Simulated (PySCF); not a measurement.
**Run report: SiHCl3, geometry relaxation**

The run: geometry relaxation of SiHCl3. Method and program: RKS PBE0-D4/def2-TZVP, density fitting (PySCF 2.14.0).

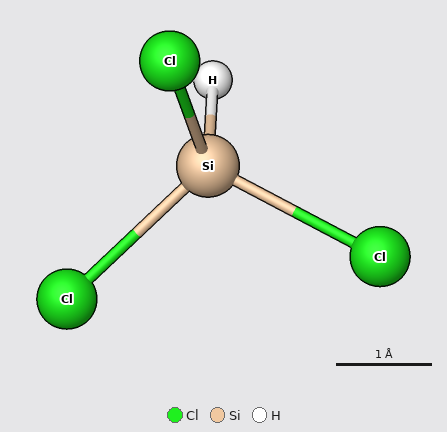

*The input geometry (ball-and-stick view, seen at a tilt).*

**Input**
```python
import json, numpy as np
from pyscf import gto, scf, dft, mp, cc
EV, BOHR = 27.211386245988, 0.529177210903
mol = gto.M(atom="""
Cl 1.017761 -2.008723 -0.906617
Si -0.296241 -0.482441 -0.473016
Cl 0.642128 1.328962 -0.764775
Cl -1.930317 -0.615138 -1.720462
H -0.740207 -0.593127 0.943853
""", basis="def2-tzvp", charge=0, spin=0, max_memory=4335, verbose=0)
def mean_field(mol, dm=None):
    mf = dft.RKS(mol, xc="pbe0").density_fit()
    mf.conv_tol = 1e-9; mf.grids.level = 4
    mf.kernel(dm0=dm)
    if not mf.converged: mf = mf.newton().run(mf.mo_coeff, mf.mo_occ)
    assert mf.converged
    return mf
def d4(mol):
    from pyscf.dispersion.dftd4 import DFTD4Dispersion
    real = gto.M(atom=[(mol.atom_pure_symbol(i), mol.atom_coord(i)) for i in range(5)], unit='B', charge=mol.charge, spin=None, basis='def2-svp', verbose=0)
    r = DFTD4Dispersion(real, xc="pbe0", atm=True).get_dispersion(grad=True); return r["energy"], r["gradient"]
def energy_and_gradient(mol, dm=None):
    mf = mean_field(mol, dm); e, g = d4(mol)
    return mf, (mf.e_tot + e) * EV, (mf.nuc_grad_method().kernel()[:5] + g) * EV / BOHR
out = {}
# rational-function steps on a BFGS-updated Hessian; the first Hessian (eV/A^2) comes from GFN2-xTB
H = np.load("h0.npy"); x = mol.atom_coords(unit="A").ravel(); dm = old = None; trust = 0.2; steps = []
for it in range(90):
    mol.set_geom_(x.reshape(-1, 3), unit="A"); mf, e, g = energy_and_gradient(mol, dm); g = g.ravel(); dm = mf.make_rdm1()
    print(f"relax step {it + 1}: E = {e:.6f} eV, largest force component {abs(g).max():.4f} eV/A", flush=True); steps.append([e, x.reshape(-1, 3).tolist(), (-g).reshape(-1, 3).tolist()])
    if abs(g).max() < 0.008: out['converged'] = True; break
    if old is not None:
        s, z = x - old[0], g - old[1]
        if s @ z > 1e-8: H = H + np.outer(z, z) / (s @ z) - np.outer(H @ s, H @ s) / (s @ H @ s)
        trust = max(0.03, trust / 2) if e > old[2] + 1e-4 else min(0.35, trust * 1.3)
    w, V = np.linalg.eigh(H); w = np.maximum(abs(w), 0.08); f = V.T @ g; M = np.diag(np.append(w, 0.0)); M[-1, :-1] = M[:-1, -1] = f
    dx = V @ (-f / (w - np.linalg.eigvalsh(M)[0])); big = np.linalg.norm(dx.reshape(-1, 3), axis=1).max(); dx *= min(1, trust / big)
    old = (x, g, e); x = x + dx
out.update(energy=e, forces=steps[-1][2], positions=steps[-1][1], steps=steps)
out['s2'] = mf.spin_square()[0]; out['nelec'] = mol.nelec
print(f"Total energy {out['energy']:.6f} eV, <S^2> {out['s2']:.4f}")
json.dump(out, open("out.json", "w"), default=float)
```

Launched with:
```bash
OMP_NUM_THREADS=2 python run.py
```

**What the program printed**
```
relax step 1: E = -45452.076078 eV, largest force component 0.5544 eV/A
relax step 2: E = -45452.099784 eV, largest force component 0.3366 eV/A
relax step 3: E = -45452.109064 eV, largest force component 0.0645 eV/A
relax step 4: E = -45452.109157 eV, largest force component 0.0151 eV/A
relax step 5: E = -45452.109166 eV, largest force component 0.0023 eV/A
```

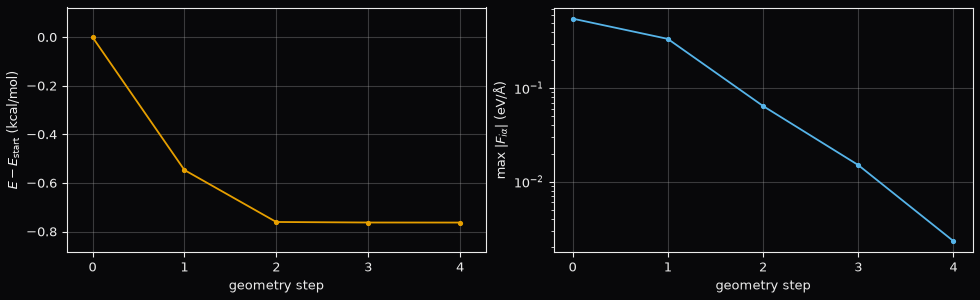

*Progress of the relaxation, step by step (the first geometry is step 0 here and step 1 in the log).*

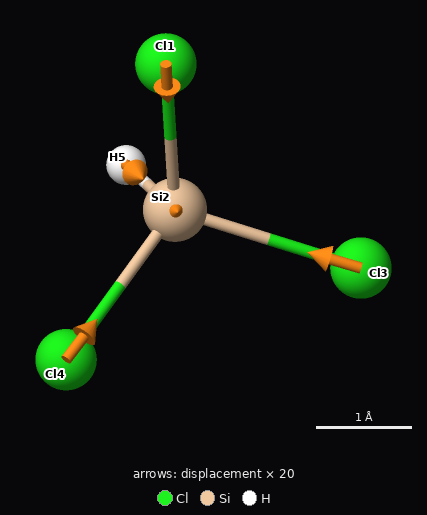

*The starting structure with the displacements as orange arrows, magnified 20 times (ball-and-stick view, seen at a tilt). The two geometries are laid on each other by the best rigid fit.*

The largest move after the best rigid fit is that of Cl3, 0.030 Å. By element the largest moves are Cl 0.030 Å, H 0.025 Å, Si 0.005 Å. Among the contacts that change: Cl1–Si2 2.060 → 2.030 Å, Si2–H5 1.489 → 1.469 Å. Over 4 geometry steps the energy falls by 0.76 kcal/mol. The largest force component goes from 0.55 to 0.0023 eV/Å. (Atoms are counted from 1 in the order of the input.)

```
Total energy -45452.109166 eV, <S^2> 0.0000
```

**Trajectory as extended XYZ (Å, eV, eV/Å), 5 frames, from step=1 to step=5**
```
5
Properties=species:S:1:pos:R:3:forces:R:3 step=1 energy=-45452.07608
Cl    1.0178   -2.0087   -0.9066   -0.3932   0.4595   0.1284
Si   -0.2962   -0.4824   -0.4730    0.0756   0.0217  -0.2274
Cl    0.6421    1.3290   -0.7648   -0.2887  -0.5544   0.0865
Cl   -1.9303   -0.6151   -1.7205    0.4923   0.0429   0.3717
H    -0.7402   -0.5931    0.9439    0.1141   0.0301  -0.3593
5
Properties=species:S:1:pos:R:3:forces:R:3 step=2 energy=-45452.09978
Cl    0.9913   -1.9767   -0.8967    0.2359  -0.2727  -0.0808
Si   -0.2925   -0.4819   -0.4840   -0.1029  -0.0341   0.3092
Cl    0.6203    1.2904   -0.7589    0.1755   0.3366  -0.0571
Cl   -1.8961   -0.6123   -1.6941   -0.2909  -0.0250  -0.2254
H    -0.7292   -0.5904    0.9122   -0.0174  -0.0049   0.0539
5
Properties=species:S:1:pos:R:3:forces:R:3 step=3 energy=-45452.10906
Cl    1.0035   -1.9867   -0.8998   -0.0180   0.0202   0.0076
Si   -0.2946   -0.4829   -0.4770    0.0231   0.0108  -0.0645
Cl    0.6254    1.3056   -0.7620   -0.0156  -0.0294   0.0064
Cl   -1.9083   -0.6167   -1.7030    0.0207   0.0011   0.0182
H    -0.7309   -0.5913    0.9197   -0.0101  -0.0028   0.0323
5
Properties=species:S:1:pos:R:3:forces:R:3 step=4 energy=-45452.10916
Cl    1.0044   -1.9855   -0.8994   -0.0013   0.0026  -0.0007
Si   -0.2936   -0.4827   -0.4788   -0.0069  -0.0053   0.0151
Cl    0.6240    1.3051   -0.7630    0.0006   0.0010  -0.0016
Cl   -1.9076   -0.6188   -1.7021    0.0034   0.0004   0.0008
H    -0.7303   -0.5914    0.9206    0.0044   0.0013  -0.0135
5
Properties=species:S:1:pos:R:3:forces:R:3 step=5 energy=-45452.10917
Cl    1.0060   -1.9843   -0.8993    0.0013  -0.0014   0.0000
Si   -0.2934   -0.4832   -0.4783    0.0013   0.0023   0.0002
Cl    0.6225    1.3055   -0.7639   -0.0004  -0.0004   0.0003
Cl   -1.9069   -0.6209   -1.7018   -0.0019  -0.0005  -0.0010
H    -0.7295   -0.5915    0.9204   -0.0001  -0.0001   0.0004
```

**Key numbers**

- outcome: converged
- total energy: −45452.1092 eV
- largest force (length of the vector) at the end: 0.003 eV/Å
- hardware: 2 threads of AMD EPYC, 23 GiB of memory available, shared host
- wall time: 37 s (CPU time 70 s)
- peak memory: 1.5 GiB
